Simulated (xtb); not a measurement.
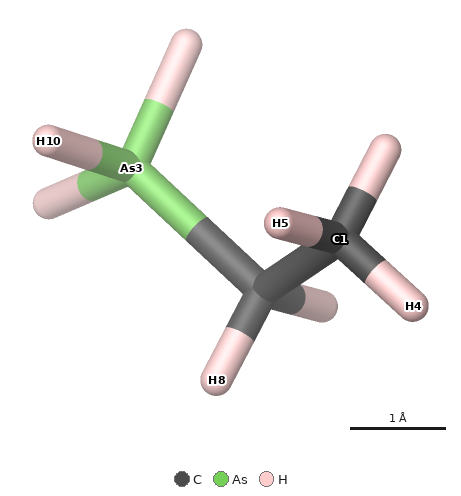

**Figure 1.** The structure as given in the input (stick view, seen at a tilt; atoms are numbered from 1 in the order of the input).

Geometry relaxation, with input and output: C₂H₈As (charge +1) (part 1 of 2)

The run: geometry relaxation of C₂H₈As, charge +1. Method and program: GFN2-xTB (xtb 6.7.1 later snapshot).

The geometry comes from this level: GFN2-xTB.

**What the program printed**
```
* xtb version 6.7.1
   ID    Z sym.   atoms
    1    6 C      1, 2
    2   33 As     3
    3    1 H      4-11

           -------------------------------------------------
          |                Calculation Setup                |
           -------------------------------------------------

          program call               : xtb --ohess -I xtb.inp --gfn2 --parallel 1 -- struc.xyz
          coordinate file            : struc.xyz
          omp threads                :                     1

           -------------------------------------------------
          |                 G F N 2 - x T B                 |
           -------------------------------------------------

      * Hamiltonian:
        H0-scaling (s, p, d)           1.850000    2.230000    2.230000
        zeta-weighting                 0.500000
      * Dispersion:
        s8                             2.700000
        a1                             0.520000
        a2                             5.000000
        s9                             5.000000
      * Repulsion:
        kExp                           1.500000    1.000000
        rExp                           1.000000
      * Coulomb:
        alpha                          2.000000
        third order                    shell-resolved
        anisotropic                    true
        a3                             3.000000
        a5                             4.000000
        cn-shift                       1.200000
        cn-exp                         4.000000
        max-rad                        5.000000

          ...................................................
          :                      SETUP                      :
          :.................................................:
          :  # basis functions                  26          :
          :  # atomic orbitals                  25          :
          :  # shells                           15          :
          :  # electrons                        20          :
          :  max. iterations                   250          :
          :  Hamiltonian                  GFN2-xTB          :
          :  restarted?                      false          :
          :  GBSA solvation                  false          :
          :  PC potential                    false          :
          :  electronic temp.          300.0000000     K    :
          :  accuracy                    1.0000000          :
          :  -> integral cutoff          0.2500000E+02      :
          :  -> integral neglect         0.1000000E-07      :
          :  -> SCF convergence          0.1000000E-05 Eh   :
          :  -> wf. convergence          0.1000000E-03 e    :
          :  Broyden damping             0.4000000          :
          :  net charge                          1          :
          :  unpaired electrons                  0          :
          ...................................................

 iter      E             dE          RMSdq      gap      omega  full diag
   1    -10.3616049 -0.103616E+02  0.551E+00    7.69       0.0  T
   2    -10.3707587 -0.915373E-02  0.250E+00    7.40       1.0  T
   3    -10.3712265 -0.467856E-03  0.210E+00    7.20       1.0  T
   4    -10.3740788 -0.285229E-02  0.378E-01    7.08       1.0  T
   5    -10.3742947 -0.215920E-03  0.112E-01    7.16       1.0  T
   6    -10.3743382 -0.434891E-04  0.976E-02    7.13       1.0  T
   7    -10.3743562 -0.179802E-04  0.263E-02    7.15       1.1  T
   8    -10.3743584 -0.220611E-05  0.855E-03    7.15       3.5  T
   9    -10.3743584  0.152752E-07  0.307E-03    7.15       9.8  T
  10    -10.3743584 -0.367858E-07  0.429E-04    7.15      70.3  T
  11    -10.3743584 -0.725860E-09  0.176E-04    7.15     171.3  T

   *** convergence criteria satisfied after 11 iterations ***

         #    Occupation            Energy/Eh            Energy/eV
      -------------------------------------------------------------
         1        2.0000           -0.8671358             -23.5960
       ...           ...                  ...                  ...
         4        2.0000           -0.7079849             -19.2652
         5        2.0000           -0.6976526             -18.9841
         6        2.0000           -0.6846506             -18.6303
         7        2.0000           -0.6774655             -18.4348
         8        2.0000           -0.6604734             -17.9724
         9        2.0000           -0.6269978             -17.0615
        10        2.0000           -0.6246639             -16.9980 (HOMO)
        11                         -0.3619186              -9.8483 (LUMO)
        12                         -0.3584623              -9.7543
        13                         -0.3423467              -9.3157
        14                         -0.2199649              -5.9855
        15                         -0.2085910              -5.6760
       ...                                ...                  ...
        25                          0.9029522              24.5706
      -------------------------------------------------------------
                  HL-Gap            0.2627453 Eh            7.1497 eV
             Fermi-level           -0.4932912 Eh          -13.4231 eV

 SCC (total)                   0 d,  0 h,  0 min,  0.006 sec
 SCC setup                      ...        0 min,  0.000 sec (  1.661%)
 Dispersion                     ...        0 min,  0.000 sec (  0.817%)
 classical contributions        ...        0 min,  0.000 sec (  0.218%)
 integral evaluation            ...        0 min,  0.001 sec ( 11.822%)
 iterations                     ...        0 min,  0.003 sec ( 56.621%)
 molecular gradient             ...        0 min,  0.002 sec ( 25.673%)
 printout                       ...        0 min,  0.000 sec (  2.908%)

         :::::::::::::::::::::::::::::::::::::::::::::::::::::
         ::                     SUMMARY                     ::
         :::::::::::::::::::::::::::::::::::::::::::::::::::::
         :: total energy             -10.251617814056 Eh    ::
         :: gradient norm              0.000352044202 Eh/a0 ::
         :: HOMO-LUMO gap              7.149663020810 eV    ::
         ::.................................................::
         :: SCC energy               -10.374354967680 Eh    ::
         :: -> isotropic ES            0.101524884210 Eh    ::
         :: -> anisotropic ES         -0.009010519740 Eh    ::
         :: -> anisotropic XC          0.006672584243 Eh    ::
         :: -> dispersion             -0.004082126357 Eh    ::
         :: repulsion energy           0.122737153624 Eh    ::
         :: add. restraining           0.000000000000 Eh    ::
         :: total charge               1.000000000000 e     ::
         :::::::::::::::::::::::::::::::::::::::::::::::::::::

      -----------------------------------------------------------
     |                   =====================                   |
     |                        A N C O P T                        |
     |                   =====================                   |
     |               Approximate Normal Coordinate               |
     |                Rational Function Optimizer                |
      -----------------------------------------------------------

          ...................................................
          :                      SETUP                      :
          :.................................................:
          :   optimization level            normal          :
          :   max. optcycles                   200          :
          :   ANC micro-cycles                  20          :
          :   degrees of freedom                27          :
          :.................................................:
          :   RF solver                   davidson          :
          :   write xtbopt.log                true          :
          :   linear?                        false          :
          :   energy convergence         0.5000000E-05 Eh   :
          :   grad. convergence          0.1000000E-02 Eh/α :
          :   maximum RF displ.          1.0000000          :
          :   Hlow (freq-cutoff)         0.1000000E-01      :
          :   Hmax (freq-cutoff)         5.0000000          :
          :   S6 in model hess.         20.0000000          :
          ...................................................

generating ANC from exact Hessian ...
Using Lindh-Hessian (1995)
 Shifting diagonal of input Hessian by    8.3743102763168507E-003
 Lowest  eigenvalues of input Hessian
    0.000000    0.000000    0.000000    0.000000    0.000000    0.000000
    0.010000    0.012574    0.013966    0.019973    0.020609    0.024986
    0.030134    0.033674    0.041737    0.047853    0.052535    0.074442
 Highest eigenvalues
    0.592568    0.821298    1.018237    1.109766    1.137372    1.195634

........................................................................
.............................. CYCLE    1 ..............................
........................................................................

 iter      E             dE          RMSdq      gap      omega  full diag
   1    -10.3743584 -0.103744E+02  0.424E-05    7.15       0.0  T
   2    -10.3743584 -0.437161E-11  0.192E-05    7.15    1566.3  T
   3    -10.3743584 -0.840217E-12  0.982E-06    7.15    3069.8  T
     SCC iter.                  ...        0 min,  0.001 sec
     gradient                   ...        0 min,  0.001 sec
 * total energy  :   -10.2516178 Eh     change       -0.6258816E-10 Eh
   gradient norm :     0.0003523 Eh/α   predicted     0.0000000E+00 (-100.00%)
   displ. norm   :     0.0127689 α      lambda       -0.2191706E-05
   maximum displ.:     0.0065423 α      in ANC's #8, #9, #2, ...

   *** GEOMETRY OPTIMIZATION CONVERGED AFTER 1 ITERATIONS ***

------------------------------------------------------------------------
 total energy gain   :        -0.0000000 Eh       -0.0000 kcal/mol
 total RMSD          :         0.0000001 a0        0.0000 Å
 total power (kW/mol):        -0.0000002 (step)   -0.0000 (real)
------------------------------------------------------------------------

 ANCopt (total)                0 d,  0 h,  0 min,  0.006 sec
 optimizer setup                ...        0 min,  0.000 sec (  1.707%)
 model hessian                  ...        0 min,  0.001 sec ( 23.613%)
 ANC generation                 ...        0 min,  0.000 sec (  5.049%)
 coordinate transformation      ...        0 min,  0.000 sec (  0.244%)
 single point calculation       ...        0 min,  0.004 sec ( 57.500%)
 optimization log               ...        0 min,  0.000 sec (  1.908%)
 hessian update                 ...        0 min,  0.000 sec (  0.050%)
 rational function              ...        0 min,  0.000 sec (  2.933%)

================
 final structure:
================
11
 xtb: 6.7.1
C           -1.04319000000000        0.91835000000000       -0.28943000000000
C           -0.41228000000000       -0.45580000000000       -0.51130000000000
As           1.22479000000000       -0.59491000000000        0.57431000000000
H           -1.95052000000000        1.00722000000000       -0.88239000000000
H           -0.36351000000000        1.71931000000000       -0.59182000000000
H           -1.31114000000000        1.06570000000000        0.76010000000000
H           -1.08737000000000       -1.26629000000000       -0.20891000000000
H           -0.13728000000000       -0.61143000000000       -1.56202000000000
H            0.94077000000000       -0.38332000000000        2.00063000000000
H            2.18240000000000        0.46563000000000        0.23405000000000
H            1.95732000000000       -1.86447000000000        0.47679000000000

 Bond Distances (Angstroems)
 ---------------------------
C1-C2=1.5283         C1-H4=1.0875         C1-H5=1.0931         C1-H6=1.0932         C2-C1=1.5283         C2-As3=1.9692
C2-H7=1.0973         C2-H8=1.0972         As3-C2=1.9692        As3-H9=1.4696        As3-H10=1.4689       As3-H11=1.4690
H4-C1=1.0875         H5-C1=1.0931         H6-C1=1.0932         H7-C2=1.0973         H8-C2=1.0972         H9-As3=1.4696
H10-As3=1.4689       H11-As3=1.4690
 C  H  Rav=1.0937 sigma=0.0036  Rmin=1.0875  Rmax=1.0973     5
 C  C  Rav=1.5283 sigma=0.0000  Rmin=1.5283  Rmax=1.5283     1
 As H  Rav=1.4692 sigma=0.0003  Rmin=1.4689  Rmax=1.4696     3
 As C  Rav=1.9692 sigma=0.0000  Rmin=1.9692  Rmax=1.9692     1

 selected bond angles (degree)
 --------------------
H4-C1-C2=109.80                H5-C1-C2=111.22                H5-C1-H4=107.94                H6-C1-C2=111.21
H6-C1-H4=107.94                H6-C1-H5=108.62                As3-C2-C1=109.07               H7-C2-C1=111.72
H7-C2-As3=107.90               H8-C2-C1=111.72                H8-C2-As3=108.03               H8-C2-H7=108.26
H9-As3-C2=111.36               H10-As3-C2=111.30              H10-As3-H9=104.29              H11-As3-C2=116.04
H11-As3-H9=106.57              H11-As3-H10=106.47

 selected dihedral angles (degree)
 ---------------------------------
As3-C2-C1-H4=180.13           As3-C2-C1-H5= 60.72           As3-C2-C1-H6=299.52           H7-C2-C1-H4=299.32
H7-C2-C1-H5=179.92            H7-C2-C1-H6= 58.72            H8-C2-C1-H4= 60.77            H8-C2-C1-H5=301.37
H8-C2-C1-H6=180.17            H9-As3-C2-C1= 57.79           H9-As3-C2-H7=296.25           H9-As3-C2-H8=179.41
H10-As3-C2-C1=301.88          H10-As3-C2-H7=180.34          H10-As3-C2-H8= 63.50          H11-As3-C2-C1=179.93
H11-As3-C2-H7= 58.39          H11-As3-C2-H8=301.55
           -------------------------------------------------
          |                Final Singlepoint                |
           -------------------------------------------------

          ...................................................
          :                      SETUP                      :
          :.................................................:
          :  # basis functions                  26          :
          :  # atomic orbitals                  25          :
          :  # shells                           15          :
          :  # electrons                        20          :
          :  max. iterations                   250          :
          :  Hamiltonian                  GFN2-xTB          :
          :  restarted?                      false          :
          :  GBSA solvation                  false          :
          :  PC potential                    false          :
          :  electronic temp.          300.0000000     K    :
          :  accuracy                    1.0000000          :
          :  -> integral cutoff          0.2500000E+02      :
          :  -> integral neglect         0.1000000E-07      :
          :  -> SCF convergence          0.1000000E-05 Eh   :
          :  -> wf. convergence          0.1000000E-03 e    :
          :  Broyden damping             0.4000000          :
          :  net charge                          1          :
          :  unpaired electrons                  0          :
          ...................................................

 iter      E             dE          RMSdq      gap      omega  full diag
   1    -10.3743584 -0.103744E+02  0.668E-06    7.15       0.0  T
   2    -10.3743584  0.710543E-14  0.290E-06    7.15   10396.9  T
   3    -10.3743584  0.355271E-14  0.280E-06    7.15   10759.9  T

   *** convergence criteria satisfied after 3 iterations ***

         #    Occupation            Energy/Eh            Energy/eV
      -------------------------------------------------------------
         1        2.0000           -0.8671339             -23.5959
       ...           ...                  ...                  ...
         4        2.0000           -0.7079845             -19.2652
         5        2.0000           -0.6976520             -18.9841
         6        2.0000           -0.6846497             -18.6303
         7        2.0000           -0.6774645             -18.4347
         8        2.0000           -0.6604735             -17.9724
         9        2.0000           -0.6269980             -17.0615
        10        2.0000           -0.6246638             -16.9980 (HOMO)
        11                         -0.3619177              -9.8483 (LUMO)
        12                         -0.3584610              -9.7542
        13                         -0.3423457              -9.3157
        14                         -0.2199641              -5.9855
        15                         -0.2085901              -5.6760
       ...                                ...                  ...
        25                          0.9029530              24.5706
      -------------------------------------------------------------
                  HL-Gap            0.2627461 Eh            7.1497 eV
             Fermi-level           -0.4932907 Eh          -13.4231 eV

 SCC (total)                   0 d,  0 h,  0 min,  0.003 sec
 SCC setup                      ...        0 min,  0.000 sec (  2.457%)
 Dispersion                     ...        0 min,  0.000 sec (  1.131%)
 classical contributions        ...        0 min,  0.000 sec (  0.402%)
 integral evaluation            ...        0 min,  0.001 sec ( 19.065%)
 iterations                     ...        0 min,  0.001 sec ( 30.340%)
 molecular gradient             ...        0 min,  0.001 sec ( 43.127%)
 printout                       ...        0 min,  0.000 sec (  2.987%)
```

The xtb run behind this (11 atoms in its input) needed 0.33 s of wall time on one thread of Arm Neoverse N1. The command was `xtb --ohess -I xtb.inp --gfn2 --parallel 1 -- struc.xyz | tee struc.out`. The host was shared with other jobs.
